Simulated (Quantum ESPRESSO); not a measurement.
# 1T-ZrSSe, 1 layer, stepped through biaxial strain, part 3 of 9

Wanted: a table for 1T-ZrSSe, 1 layer against biaxial strain, and what can be fitted to it.

Quantum ESPRESSO 7.5; plane-wave DFT, PBE, GBRV ultrasoft pseudopotentials.

So far. Step 2 (Relaxing cell and ions of the reference):  The last row is no step: it is a fresh SCF in the final cell with a new plane-wave basis, +0 meV from the row before. Step 3 (Relaxing the ions, -4 %): The relaxation lowers the energy by 18 meV an atom.

**4. Self-consistent run, -4 %**

The self-consistent run of this member.

m0.scf.in reads:

```
&control
  prefix = 'm0.scf'
  outdir = './out'
  pseudo_dir = './pseudo'
  calculation = 'scf'
  tprnfor = .true.
  tefield = .true.
  dipfield = .true.
/
&system
  ibrav = 0
  nat = 3
  ntyp = 3
  ecutwfc = 40
  ecutrho = 200
  occupations = 'smearing'
  smearing = 'fd'
  degauss = 0.002
  edir = 3
  emaxpos = 0.97
  eopreg = 0.04
  eamp = 0.0
  nbnd = 16
/
&electrons
  conv_thr = 1e-09
  mixing_beta = 0.4
  electron_maxstep = 120
  mixing_mode = 'plain'
/
ATOMIC_SPECIES
  Se  78.9710  se_pbe_v1.uspp.F.UPF
  Zr  91.2240  zr_pbe_v1.uspp.F.UPF
  S   32.0600  s_pbe_v1.4.uspp.F.UPF
CELL_PARAMETERS angstrom
  3.59046325632000 0.00000000000000 0.00000000000000
  -1.79523162816000 3.10943239200000 0.00000000000000
  0.00000000000000 0.00000000000000 18.30225778000000
ATOMIC_POSITIONS crystal
  Se  0.666666666700 0.333333333300 0.413654899600
  Zr  0.000000000000 0.000000000000 0.506625287800
  S   0.333333333300 0.666666666700 0.586470445900
K_POINTS automatic
  12 12 1 0 0 0
```

On the command line:

```bash
$ OMP_NUM_THREADS=1 mpirun -n 4 pw.x -nk 4 -in m0.scf.in > m0.scf.out
```

The program printed:

```text
[banner, memory and clock lines left out]
Program PWSCF v.7.5 starts
[citation notice left out]

[...]
bravais-lattice index     =            0
     lattice parameter (alat)  =       6.7850  a.u.
     unit-cell volume          =    1378.9003 (a.u.)^3
     number of atoms/cell      =            3
     number of atomic types    =            3
     number of electrons       =        24.00
     number of Kohn-Sham states=           16
     kinetic-energy cutoff     =      40.0000  Ry
     charge density cutoff     =     200.0000  Ry
     scf convergence threshold =      1.0E-09
     mixing beta               =       0.4000
     number of iterations used =            8  plain     mixing
     Exchange-correlation=  SLA  PW   PBX  PBC
                           (   1   4   3   4   0   0   0)

[...]
PseudoPot. # 1 for Se read from file:
     ./pseudo/se_pbe_v1.uspp.F.UPF
     Pseudo is Ultrasoft + core correction, Zval =  6.0
     Generated by new atomic code, or converted to UPF format
     Using radial grid of  877 points,  6 beta functions with:
                l(1) =   0
                l(2) =   0
                l(3) =   1
                l(4) =   1
                l(5) =   2
                l(6) =   2
     Q(r) pseudized with  8 coefficients,  rinner =    1.300   1.300   1.300
                                                       1.300   1.300

     PseudoPot. # 2 for Zr read from file:
     ./pseudo/zr_pbe_v1.uspp.F.UPF
     Pseudo is Ultrasoft + core correction, Zval = 12.0
     Generated by new atomic code, or converted to UPF format
     Using radial grid of  887 points,  6 beta functions with:
                l(1) =   0
                l(2) =   0
                l(3) =   1
                l(4) =   1
                l(5) =   2
                l(6) =   2
     Q(r) pseudized with  6 coefficients,  rinner =    1.200   1.200   1.200
                                                       1.200   1.200

     PseudoPot. # 3 for S  read from file:
     ./pseudo/s_pbe_v1.4.uspp.F.UPF
     Pseudo is Ultrasoft + core correction, Zval =  6.0
     Generated by new atomic code, or converted to UPF format
     Using radial grid of  907 points,  6 beta functions with:
                l(1) =   0
                l(2) =   0
                l(3) =   1
                l(4) =   1
                l(5) =   2
                l(6) =   2
     Q(r) pseudized with  8 coefficients,  rinner =    1.300   1.300   1.300
                                                       1.300   1.300

     atomic species   valence    mass     pseudopotential
     Se                6.00    78.97100     Se( 1.00)
     Zr               12.00    91.22400     Zr( 1.00)
     S                 6.00    32.06000     S ( 1.00)

     No symmetry found

[...]
number of k points=    74  Fermi-Dirac smearing, width (Ry)=  0.0020
[...]
Dense  grid:    65927 G-vectors     FFT dimensions: (  32,  32, 160)

     Smooth grid:    47305 G-vectors     FFT dimensions: (  27,  27, 144)

     Initial potential from superposition of free atoms

     starting charge      23.9977, renormalised to      24.0000

     negative rho (up, down):  6.081E-02 0.000E+00

     Adding external electric field

     Computed dipole along edir(3) :
        Dipole                0.0001 Ry au,          0.0003 Debye
        Dipole field          0.0000 Ry au,

        Potential amp.       -0.0001 Ry
        Total length         33.2028 bohr

     Starting wfcs are   21 randomized atomic wfcs

     per-process dynamical memory:    72.6 Mb

     Self-consistent Calculation

     iteration #  1     ecut=    40.00 Ry     beta= 0.40
     Davidson diagonalization with overlap
     ethr =  1.00E-02,  avg # of iterations =  2.2

     Threshold (ethr) on eigenvalues was too large:
     Diagonalizing with lowered threshold

     Davidson diagonalization with overlap
     ethr =  5.54E-04,  avg # of iterations =  1.5

     negative rho (up, down):  6.155E-02 0.000E+00

     Adding external electric field

     Computed dipole along edir(3) :
        Dipole               -0.0659 Ry au,         -0.1675 Debye
        Dipole field         -0.0006 Ry au,

        Potential amp.        0.0399 Ry
        Total length         33.2028 bohr

     total energy              =    -167.14784238 Ry
     estimated scf accuracy    <       0.14092897 Ry

     iteration #  2     ecut=    40.00 Ry     beta= 0.40
[...]
negative rho (up, down):  6.217E-02 0.000E+00

[...]
Dipole                0.1251 Ry au,          0.3179 Debye
[...]
total energy              =    -167.15818373 Ry
     estimated scf accuracy    <       0.02981639 Ry

     iteration #  3     ecut=    40.00 Ry     beta= 0.40
[...]
negative rho (up, down):  6.244E-02 0.000E+00

[...]
Dipole               -0.0549 Ry au,         -0.1394 Debye
[...]
total energy              =    -167.15900601 Ry
     estimated scf accuracy    <       0.06007437 Ry

     iteration #  4     ecut=    40.00 Ry     beta= 0.40
[...]
negative rho (up, down):  6.264E-02 0.000E+00

[...]
Dipole               -0.0045 Ry au,         -0.0114 Debye
[...]
total energy              =    -167.16599165 Ry
     estimated scf accuracy    <       0.01404077 Ry

     iteration #  5     ecut=    40.00 Ry     beta= 0.40
[...]
negative rho (up, down):  6.310E-02 0.000E+00

[...]
Dipole               -0.0011 Ry au,         -0.0027 Debye
[...]
total energy              =    -167.16737747 Ry
     estimated scf accuracy    <       0.00093401 Ry

     iteration #  6     ecut=    40.00 Ry     beta= 0.40
[...]
negative rho (up, down):  6.311E-02 0.000E+00

[...]
Dipole               -0.0045 Ry au,         -0.0116 Debye
[...]
total energy              =    -167.16747069 Ry
     estimated scf accuracy    <       0.00027215 Ry

[...]
iteration #  9     ecut=    40.00 Ry     beta= 0.40
[...]
negative rho (up, down):  6.309E-02 0.000E+00

[...]
Dipole               -0.0042 Ry au,         -0.0106 Debye
[...]
total energy              =    -167.16751221 Ry
     estimated scf accuracy    <       0.00000020 Ry

     iteration # 10     ecut=    40.00 Ry     beta= 0.40
[...]
negative rho (up, down):  6.309E-02 0.000E+00

[...]
Dipole               -0.0042 Ry au,         -0.0106 Debye
[...]
total energy              =    -167.16751237 Ry
     estimated scf accuracy    <          9.8E-09 Ry

     iteration # 11     ecut=    40.00 Ry     beta= 0.40
[...]
negative rho (up, down):  6.309E-02 0.000E+00

[...]
Dipole               -0.0042 Ry au,         -0.0106 Debye
[...]
total energy              =    -167.16751238 Ry
     estimated scf accuracy    <          1.8E-09 Ry

     iteration # 12     ecut=    40.00 Ry     beta= 0.40
[...]
negative rho (up, down):  6.309E-02 0.000E+00

[...]
Dipole               -0.0041 Ry au,         -0.0105 Debye
[...]
End of self-consistent calculation

          k = 0.0000 0.0000 0.0000 (  5877 PWs)   bands (ev):

   -50.2163 -28.3027 -28.1356 -28.1356 -14.1436 -13.1610  -5.4624  -3.7385
    -3.7385  -2.5524  -0.8792  -0.8792   0.2738   0.2738   0.6846   3.6376

          k = 0.0000 0.0962 0.0000 (  5861 PWs)   bands (ev):

   -50.2146 -28.2978 -28.1573 -28.1403 -14.0683 -13.1561  -5.3612  -3.9947
    -3.7056  -2.3455  -1.4861  -1.1484   0.3168   0.5767   0.8644   3.2524

[...]
the Fermi energy is    -0.7948 ev

!    total energy              =    -167.16751238 Ry
     estimated scf accuracy    <          1.4E-10 Ry
     smearing contrib. (-TS)   =      -0.00002212 Ry
     internal energy E=F+TS    =    -167.16749027 Ry

     The total energy is F=E-TS. E is the sum of the following terms:
     one-electron contribution =    -632.69863901 Ry
     hartree contribution      =     317.28208057 Ry
     xc contribution           =     -56.00485023 Ry
     ewald contribution        =     204.25391825 Ry
     electric field correction =       0.00000016 Ry

     convergence has been achieved in  12 iterations

     negative rho (up, down):  6.309E-02 0.000E+00

     Forces acting on atoms (cartesian axes, Ry/au):

     atom    1 type  1   force =    -0.00000004    0.00000001   -0.00011148
     atom    2 type  2   force =     0.00000008   -0.00000003    0.00029120
     atom    3 type  3   force =    -0.00000005    0.00000001   -0.00017972

     Total force =     0.000360     Total SCF correction =     0.000048
     SCF correction compared to forces is large: reduce conv_thr to get better values

[...]
```

It took 52 s on 4 MPI ranks of Arm Neoverse V1, shared host; peak memory 0.58 GiB; 3.4 min of CPU time.

Numbers from this step:

| Property | Result |
| --- | --- |
| free energy | -2274.4299 eV |
| energy at zero smearing | -2274.4297 eV |
| Fermi energy | -0.7948 eV |
| dipole along the normal | -0.002186 e·Å |
| valence top, on the run's zero | -0.8792 eV |
| conduction bottom, on the run's zero | -0.6935 eV |
| gap by band count | 0.1857 eV |

**5. Potential by pp.x, -4 %**

plot_num = 11 writes the bare and Hartree potential, from which vacuum levels or, in a crystal, the mean potential are read.

m0.pot.in reads:

```
&inputpp
  prefix = 'm0.scf'
  outdir = './out'
  filplot = 'm0.pot.dat'
  plot_num = 11
/
```

On the command line:

```bash
$ OMP_NUM_THREADS=1 mpirun -n 4 pp.x -in m0.pot.in > m0.pot.out
```

The program printed:

```text
[banner, memory and clock lines left out]
Program POST-PROC v.7.5 starts

          URL

     ./out/m0.scf.save/

     IMPORTANT: XC functional enforced from input :
     Exchange-correlation= PBE
                           (   1   4   3   4   0   0   0)
     Any further DFT definition will be discarded
     Please, verify this is what you really want

     negative rho (up, down):  6.309E-02 0.000E+00

     Adding external electric field

     Computed dipole along edir(3) :
        Dipole               -0.0041 Ry au,         -0.0105 Debye
        Dipole field         -0.0000 Ry au,

        Potential amp.        0.0025 Ry
        Total length         33.2028 bohr

     Calling punch_plot, plot_num =  11

     Adding external electric field

     Computed dipole along edir(3) :
        Dipole               -0.0041 Ry au,         -0.0105 Debye
        Dipole field         -0.0000 Ry au,

        Potential amp.        0.0025 Ry
        Total length         33.2028 bohr

     Writing data to file  m0.pot.dat
     Message from routine chdens:
     namelist plot not found or invalid, exiting
```

Elapsed: 1.1 s, on 4 MPI ranks; peak memory 0.09 GiB; 4.3 s of CPU time.

Numbers from this step:

```
slope of the potential above                                          : 8.23e-6 eV/Å
upper vacuum line continued to the top atoms, over the valence top    : 5.501 eV
slope of the potential below                                          : -1.01e-5 eV/Å
lower vacuum line continued to the bottom atoms, over the valence top : 5.466 eV
vacuum level at the upper face over the valence top of the mesh       : 5.501 eV
vacuum level at the lower face over the valence top of the mesh       : 5.466 eV
```

Electrostatic potential energy of an electron, with the sawtooth; zero at the highest filled level of the SCF mesh. The potential energy, planar mean by z:

```
z (Å)  potential energy, planar mean (eV)
    0                                5.47
    1                                5.47
    2                                5.47
    3                                5.47
    4                                5.46
    5                                5.45
    6                                5.07
    7                               -2.67
    8                               -8.12
    9                               -17.7
   10                               -7.26
   11                               -7.16
   12                                4.77
   13                                5.47
   14                                5.50
   15                                5.50
   16                                5.50
   17                                5.50
   18                                5.49
```

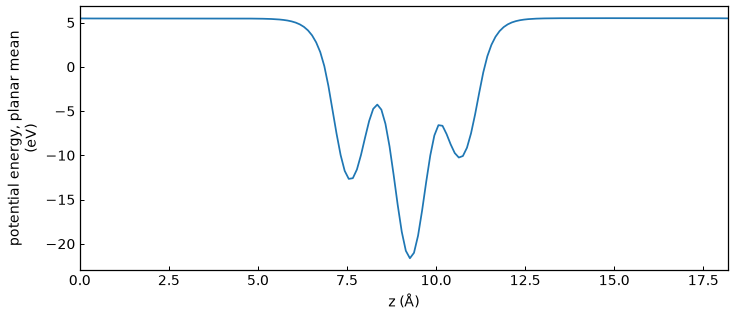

Potential energy, planar mean, plotted against z.

(Part 3 of 9 ends here.)

[Logs are printed without paths, hosts, clocks, repeated set-up lines and the standing remarks that a program may print on its own settings, such as how far it seeks lower states.]

[Hosts, paths, dates, database ids (printed as entryN), source tags and the programs' standing remarks are cut or masked in the printed files.]

[Maps of the electrostatic potential energy from the unnamed code leave out the sawtooth potential of an applied field or a dipole correction, so their vacuum need not be flat; planar profiles and work functions include it.]
